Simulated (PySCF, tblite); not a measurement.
# C6H11BP radical: geometry, infrared bands and EPR parameters

Wanted: the infrared bands and EPR parameters of C6H11BP radical (`C[CH]B(P)C1=CCC1`), by calculation.

The runs use tblite 0.8.0 and PySCF 2.14.0, with density-fitted response routines of our own; the level of theory stands in each step. All values are computed, except where a source is named. Atoms count from 0, in the outputs and in this text.

### Step 1. The starting structure

19 atoms, charge 0, multiplicity 2; geometry from: force field or distance geometry start.

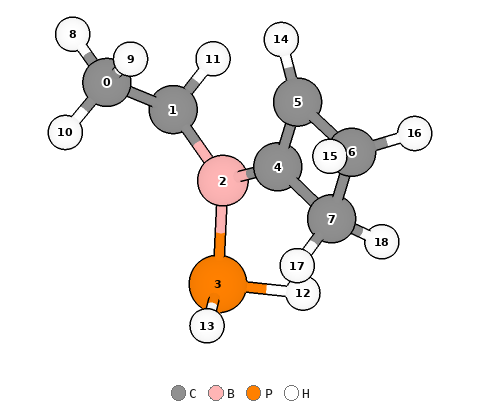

As it starts; carbon grey, boron pink, phosphorus orange, hydrogen white, atoms numbered.

### Step 2. Optimising the geometry with GFN2-xTB

The job: settings as JSON, then the geometry in Å.

```
{"job": {"kind": "relax", "xc": "GFN2-xTB", "basis": "xTB"}, "charge": 0, "multiplicity": 2}
C     -2.382700    -0.273300     1.422600
C     -2.018600     0.878500     0.482200
B     -0.919700     0.425900    -0.584400
P     -1.427600     0.365300    -2.459200
C      0.544400     0.117200    -0.152100
C      1.236100     0.129600     1.045800
C      2.493200    -0.292500     0.351600
C      1.786300    -0.301100    -0.881100
H     -3.170100     0.074300     2.128900
H     -1.514900    -0.608100     2.015300
H     -2.799800    -1.126200     0.838200
H     -1.637500     1.736000     1.077000
H     -0.278400     1.123300    -2.883300
H     -0.803100    -0.938700    -2.672200
H      0.977200     0.366400     2.078500
H      2.822300    -1.303800     0.696500
H      3.282700     0.489900     0.410600
H      1.672500    -1.327100    -1.326400
H      2.127900     0.473700    -1.596000
```

On the command line:

```console
$ OMP_NUM_THREADS=1 python probes_run.py task.json out
```

One launch serves the whole session: the jobs run in the order shown.

Log:

```text
step      E/eV     max force
  0    -599.00344    4.798
  1    -599.49388    2.012
  2    -599.63239    1.306
  3    -599.75588    0.629
  4    -599.79033    0.495
  5    -599.83394    0.476
  6    -599.85096    0.413
  7    -599.87058    0.334
  8    -599.88830    0.323
  9    -599.90495    0.327
 10    -599.91846    0.282
 11    -599.93188    0.298
 12    -599.94637    0.294
 13    -599.96331    0.318
 14    -599.98204    0.292
 15    -600.00098    0.276
 16    -600.01966    0.284
 17    -600.03698    0.296
 18    -600.05274    0.290
 19    -600.07124    0.387
 20    -600.09672    0.474
 21    -600.12908    0.496
 22    -600.16312    0.487
 23    -600.19387    0.476
 24    -600.22338    0.546
 25    -600.25651    0.524
 26    -600.28808    0.388
 27    -600.30942    0.348
 28    -600.31851    0.596
 29    -600.34438    0.280
 30    -600.36316    0.259
 31    -600.38560    0.381
 32    -600.40492    0.289
 33    -600.42042    0.317
 34    -600.43577    0.224
 35    -600.44303    0.228
 36    -600.45407    0.226
 37    -600.46228    0.243
 38    -600.47010    0.220
 39    -600.47725    0.165
 40    -600.48469    0.258
 41    -600.49201    0.305
 42    -600.50121    0.285
 43    -600.51353    0.327
 44    -600.53190    0.292
 45    -600.54481    0.302
 46    -600.55596    0.256
 47    -600.56446    0.298
 48    -600.57363    0.323
 49    -600.58349    0.234
 50    -600.59284    0.185
 51    -600.59842    0.179
 52    -600.60659    0.174
 53    -600.61410    0.248
 54    -600.62384    0.268
 55    -600.63445    0.270
 56    -600.64413    0.207
 57    -600.65043    0.237
 58    -600.65546    0.220
 59    -600.66090    0.177
 60    -600.66788    0.200
 61    -600.67360    0.267
 62    -600.67838    0.251
 63    -600.68206    0.152
 64    -600.68476    0.119
 65    -600.68659    0.112
 66    -600.68879    0.130
 67    -600.69163    0.140
 68    -600.69539    0.188
 69    -600.69909    0.176
 70    -600.70239    0.190
 71    -600.70506    0.171
 72    -600.70808    0.132
 73    -600.71060    0.154
 74    -600.71336    0.118
 75    -600.71575    0.128
 76    -600.71850    0.110
 77    -600.72138    0.124
 78    -600.72407    0.104
 79    -600.72565    0.100
 80    -600.72733    0.097
 81    -600.72891    0.093
 82    -600.73079    0.103
 83    -600.73243    0.089
 84    -600.73434    0.091
 85    -600.73603    0.088
 86    -600.73762    0.080
 87    -600.73923    0.090
 88    -600.74124    0.120
 89    -600.74361    0.147
 90    -600.74667    0.128
 91    -600.74978    0.130
 92    -600.75192    0.102
 93    -600.75436    0.102
 94    -600.75561    0.084
 95    -600.75612    0.079
 96    -600.75658    0.042
 97    -600.75690    0.040
 98    -600.75725    0.038
 99    -600.75750    0.037
100    -600.75770    0.030
101    -600.75788    0.029
102    -600.75812    0.035
103    -600.75842    0.033
104    -600.75876    0.041
105    -600.75907    0.041
106    -600.75931    0.031
107    -600.75949    0.032
108    -600.75967    0.027
109    -600.75985    0.024
110    -600.76001    0.027
111    -600.76015    0.023
112    -600.76029    0.022
113    -600.76043    0.018
114    -600.76056    0.022
115    -600.76066    0.024
116    -600.76074    0.024
117    -600.76084    0.025
118    -600.76098    0.028
119    -600.76118    0.030
120    -600.76140    0.037
121    -600.76157    0.028
122    -600.76168    0.023
123    -600.76179    0.025
124    -600.76195    0.029
125    -600.76223    0.046
126    -600.76256    0.045
127    -600.76283    0.050
128    -600.76298    0.044
129    -600.76306    0.030
130    -600.76313    0.017
131    -600.76318    0.011
132    -600.76320    0.010
```

Along the way: (not every step is listed)

```csv
step,energy from step 0 (eV),largest force (eV/Å)
0,0.0000,4.7976
1,-0.4904,2.0124
2,-0.6290,1.3059
3,-0.7524,0.6286
4,-0.7869,0.4952
5,-0.8305,0.4756
6,-0.8475,0.4133
7,-0.8671,0.3342
8,-0.8849,0.3226
19,-1.0678,0.3867
30,-1.3597,0.2595
41,-1.4886,0.3050
52,-1.6032,0.1739
63,-1.6786,0.1520
74,-1.7099,0.1177
85,-1.7326,0.0882
96,-1.7531,0.0425
107,-1.7561,0.0318
118,-1.7575,0.0282
127,-1.7594,0.0503
128,-1.7595,0.0439
129,-1.7596,0.0299
130,-1.7597,0.0166
131,-1.7597,0.0114
132,-1.7598,0.0098
```

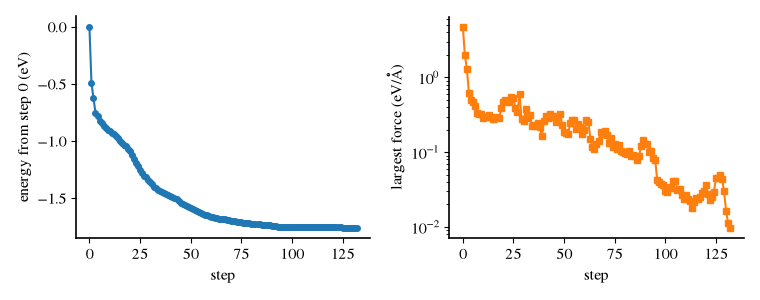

Energy and largest force along the relaxation.

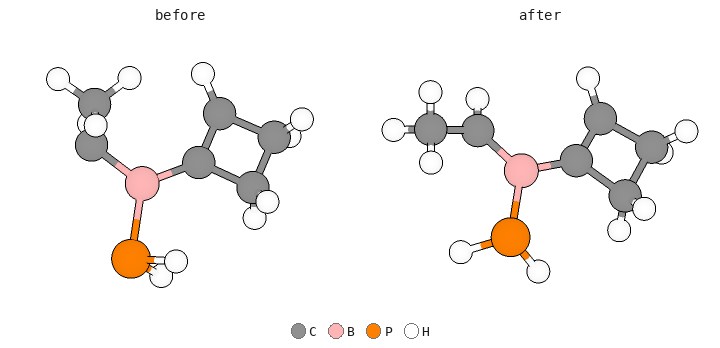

Before and after, at one scale.

Close pairs (by a distance rule), those that changed most:

```csv
bond,before (Å),after (Å),change (Å)
C6–C7,1.421,1.547,+0.126
C1–B2,1.597,1.486,-0.111
P3–H13,1.461,1.386,-0.076
P3–H12,1.441,1.387,-0.054
C0–C1,1.531,1.484,-0.047
C7–H17,1.124,1.089,-0.035
C4–C5,1.383,1.350,-0.033
B2–P3,1.943,1.915,-0.028
```

The end geometry stands in the next job.

### Step 3. Infrared spectrum with GFN2-xTB

The job: settings as JSON, then the geometry in Å.

```
{"job": {"kind": "ir", "xc": "GFN2-xTB", "basis": "xTB"}, "charge": 0, "multiplicity": 2}
C     -3.015086     0.042234     1.005724
C     -1.568523     0.363690     0.928765
B     -0.637008    -0.019798    -0.163424
P     -1.346731    -0.577530    -1.852685
C      0.891710    -0.046776     0.012385
C      1.739242     0.142993     1.045785
C      2.982699    -0.084507     0.245611
C      2.033309    -0.315307    -0.954218
H     -3.615925     0.951064     1.098515
H     -3.218299    -0.555469     1.898298
H     -3.344921    -0.519249     0.131953
H     -1.219929     0.968202     1.759846
H     -2.292609     0.407145    -2.095531
H     -0.406390    -0.037625    -2.715314
H      1.601354     0.381203     2.086105
H      3.570507    -0.954400     0.539736
H      3.648604     0.773872     0.152998
H      2.057054    -1.321114    -1.371374
H      2.131138     0.410624    -1.760637
```

Log:

```text
mode    cm-1     km/mol
  1      44.3      0.33
  2      95.0      0.90
  3     101.2      1.40
  4     133.8      2.25
  5     137.8      2.62
  6     184.2      3.02
  7     200.1      2.89
  8     283.4      1.59
  9     328.8      0.66
 10     345.4      0.41
 11     441.4     11.63
 12     466.3     17.93
 13     638.9    141.84
 14     691.8      8.12
 15     695.9     28.97
 16     717.1      1.75
 17     807.4     39.78
 18     829.1      0.90
 19     921.5      3.67
 20     963.0      1.65
 21     967.3     18.71
 22     992.1      4.91
 23     996.2     10.89
 24    1037.8      1.07
 25    1039.4     25.79
 26    1067.3      2.52
 27    1129.0      0.03
 28    1132.0     45.73
 29    1158.4     10.42
 30    1195.3     11.76
 31    1208.2      0.70
 32    1236.3      3.10
 33    1258.4      0.51
 34    1364.8    121.74
 35    1382.3      9.50
 36    1445.9      1.41
 37    1456.9      4.65
 38    1459.9      4.96
 39    1478.1      3.43
 40    1593.5     89.41
 41    2279.1    101.71
 42    2368.4    148.84
 43    2938.9     19.41
 44    2963.4      7.32
 45    2964.7     35.50
 46    2985.9     75.97
 47    2988.2     65.16
 48    2997.6     29.87
 49    3003.9      8.22
 50    3024.1     70.65
 51    3102.2     59.53
```

Which atoms move in the most intense modes:

```csv
cm⁻¹,km/mol,atoms
639,141.8,"H12 57 %, B2 16 %, H13 16 %"
1365,121.7,"C1 42 %, B2 23 %, H11 16 %"
1594,89.4,"C4 54 %, C5 39 %"
2279,101.7,"H12 57 %, H13 41 %"
2368,148.8,"H13 56 %, H12 40 %"
2986,76.0,"H15 51 %, H16 44 %"
2988,65.2,"H18 57 %, H17 17 %, H16 12 %"
3024,70.7,H11 83 %
```

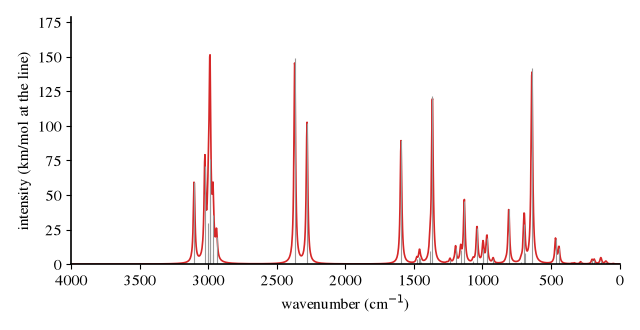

The infrared spectrum from these modes, unscaled. Lines are broadened to a width of 14 cm⁻¹ (Lorentzian).

### Step 4. g tensor and hyperfine couplings: B3LYP/pcH-1

The job, as its differences from that of step 3:

```diff
@@ -1,2 +1,2 @@
-{"job": {"kind": "ir", "xc": "GFN2-xTB", "basis": "xTB"}, "charge": 0, "multiplicity": 2}
+{"job": {"kind": "epr", "basis": "pcH-1"}, "charge": 0, "multiplicity": 2}
 C     -3.015086     0.042234     1.005724
```

Level: UKS B3LYP, pcH-1 on B C H P, non-relativistic, mean-field spin-orbit, GIAO.

Log:

```text
UKS, coarse grid
  cycle   1  E = -601.33096050  |g| = 3.62e-01
  cycle   2  E = -601.28826831  |g| = 4.49e-01
  cycle   3  E = -601.40260199  |g| = 8.19e-02
  cycle   4  E = -601.40501188  |g| = 5.19e-02
  cycle   5  E = -601.40634507  |g| = 1.23e-02
  cycle   6  E = -601.40644725  |g| = 5.11e-03
  cycle   7  E = -601.40646903  |g| = 1.59e-03
  cycle   8  E = -601.40647274  |g| = 8.00e-04
UKS, final grid
  cycle   1  E = -601.40644163  |g| = 9.62e-04
  cycle   2  E = -601.40644128  |g| = 1.30e-03
  cycle   3  E = -601.40644217  |g| = 1.67e-04
  cycle   4  E = -601.40644219  |g| = 7.95e-05
  cycle   5  E = -601.40644220  |g| = 5.52e-05
  cycle   6  E = -601.40644221  |g| = 1.82e-05
E = -601.40644221 Eh   <S^2> = 0.7575 (exact 0.7500)
g shifts (ppm)      1          2          3
  rmc          -134       -134       -134
  gc              0         27         39
  oz_so         -54        767       1510
  total        -188        660       1414
hyperfine (MHz)  atom isotope    a_iso     a_fc   dipolar eigenvalues
    0   13C     -22.76     -22.77     -2.73      0.14      2.58
    1   13C      51.79      51.87    -59.53    -58.83    118.37
    2   11B     -18.79     -18.83    -10.66     -2.49     13.15
    3   31P      69.65      70.09    -38.97    -35.47     74.44
    4   13C       1.89       1.88     -6.10      1.20      4.90
    5   13C       9.72       9.74     -9.87     -8.60     18.47
    6   13C      -4.24      -4.25     -0.57      0.09      0.47
    7   13C       0.58       0.58     -0.57     -0.01      0.58
    8    1H      91.71      91.71     -4.45     -2.47      6.93
    9    1H      93.79      93.79     -4.75     -3.30      8.04
   10    1H       1.55       1.54     -3.60     -3.05      6.64
   11    1H     -39.74     -39.75    -27.68     -1.83     29.50
   12    1H      19.63      19.62     -2.60     -0.51      3.10
   13    1H       5.79       5.78     -2.44     -0.42      2.86
   14    1H      -7.04      -7.04     -2.07     -1.41      3.47
   15    1H      17.49      17.49     -0.93     -0.78      1.72
   16    1H      10.84      10.84     -0.93     -0.81      1.73
   17    1H      -2.63      -2.63     -1.01     -0.33      1.34
   18    1H      -2.30      -2.30     -0.94     -0.32      1.26
```

Run time: 2.1 min. Hardware: 1 thread of Arm Neoverse V1, shared host; peak memory 1.1 GiB.

Principal g values 2.00213, 2.00298, 2.00373; g(iso) = 2.00295, against 2.00232 for a free electron.

Hyperfine couplings; where a row names several nuclei, a(iso) is their mean (it holds for fast rotation or exchange) and the dipolar term the largest among them:

```csv
nuclei,isotope,a(iso) (MHz),"a(iso) (G, at g = 2.0023)",largest dipolar term (MHz)
P3,31P,69.7,24.9,74.4
"H8, H9, H10",1H,62.3,22.2,8.0
C1,13C,51.8,18.5,118.4
H11,1H,-39.7,-14.2,29.5
C0,13C,-22.8,-8.1,-2.7
B2,11B,-18.8,-6.7,13.2
"H15, H16",1H,14.2,5.1,1.7
"H12, H13",1H,12.7,4.5,3.1
C5,13C,9.7,3.5,18.5
H14,1H,-7.0,-2.5,3.5
C6,13C,-4.2,-1.5,-0.6
"H17, H18",1H,-2.5,-0.9,1.3
C4,13C,1.9,0.7,-6.1
C7,13C,0.6,0.2,0.6
```

Mulliken spin populations:

C0 -0.06; C1 0.78; B2 0.08; P3 0.09; C4 -0.05; C5 0.12; C6 -0.01; C7 0.00; H8 0.04; H9 0.03; H10 0.00; H11 -0.03; H12 0.01; H13 0.00; H14 0.00; H15 0.01; H16 0.00; H17 0.00; H18 0.00

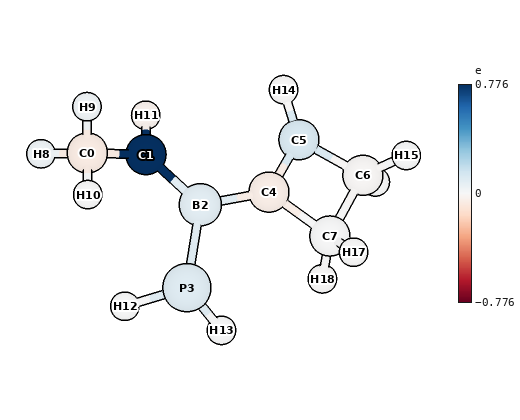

Mulliken spin populations, as colours on the atoms.

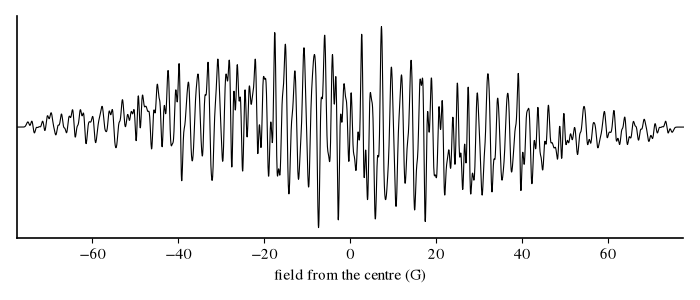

First-order isotropic spectrum (first derivative, main isotopes with spin only, couplings over 0.8 MHz, Gaussian width 0.4 G; couplings of the frozen geometry, rotation of groups not averaged beyond the rows shown).

The fields below are evaluated on a grid from the run's orbitals.

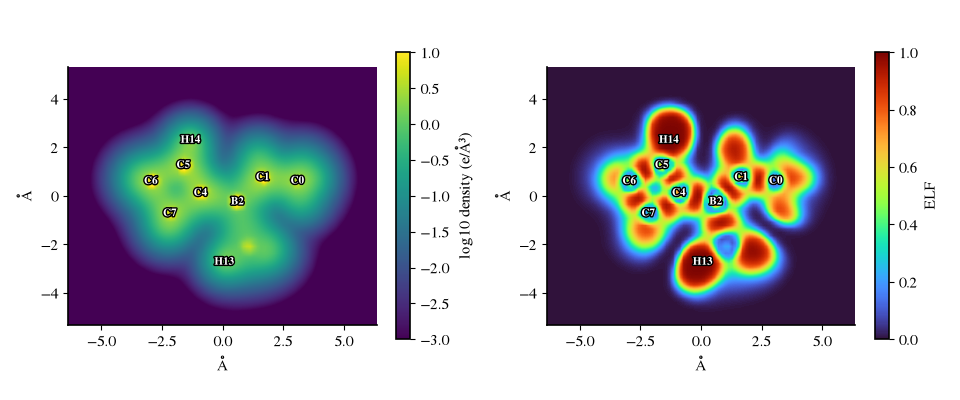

Density (left) and ELF (right) in a plane through or near 9 of the atoms.

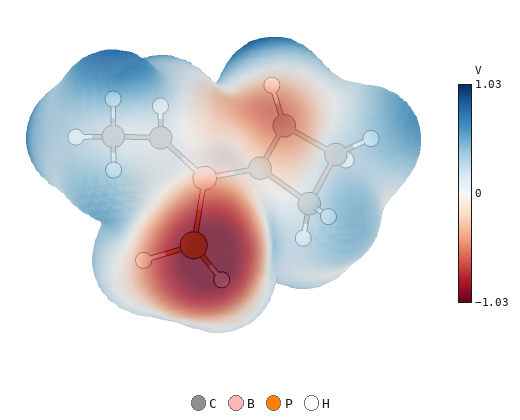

Electrostatic potential on the surface of density 0.002 e/bohr³; red is low, blue high. It runs from -1.03 V near P3 to 0.77 V near H14.

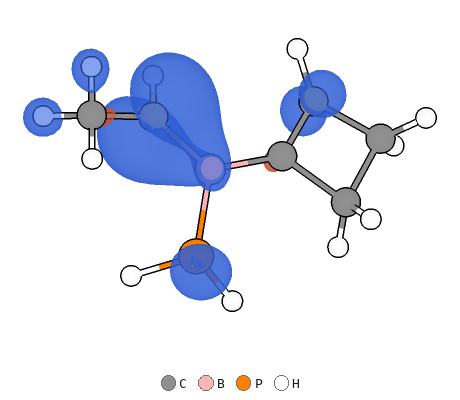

Spin density at ±0.03 e/Å³ (alpha excess blue, beta excess red).

### Step 5. What came out

| quantity | value |
| --- | --- |
| strongest single infrared mode (GFN2-xTB) | 2368 cm⁻¹, 149 km/mol |
| zero-point energy (GFN2-xTB) | 93.3 kcal/mol |
| g(iso) (B3LYP) | 2.00295 |
| ⟨S²⟩ | 0.757 (exact 0.75) |
| largest a(iso) (averaged by class) | 31P on P3, 69.7 MHz |
| potential on the surface of density 0.002 e/bohr³, 1st and 99th percentile | -1.03 V and 0.77 V |

In words: Relaxing lowered the energy by 1.760 eV in 132 steps; the close pair that moved most is C6–C7, from 1.421 to 1.547 Å. All 51 modes are real, so the xTB geometry is a minimum. The strongest single mode, at 2368 cm⁻¹, moves mainly H13 and H12. GFN2-xTB is a fitted tight-binding method: band positions and strengths are rough. Its intensities can rank the bands wrongly. C1 carries the largest spin population, 0.78 e. The isotropic g lies 0.6 ppt above the free-electron value. These values are for one conformer; the search (at its own cheap level) found 2 more, at 0.23, 0.23 kcal/mol, and measured spectra average over such forms.
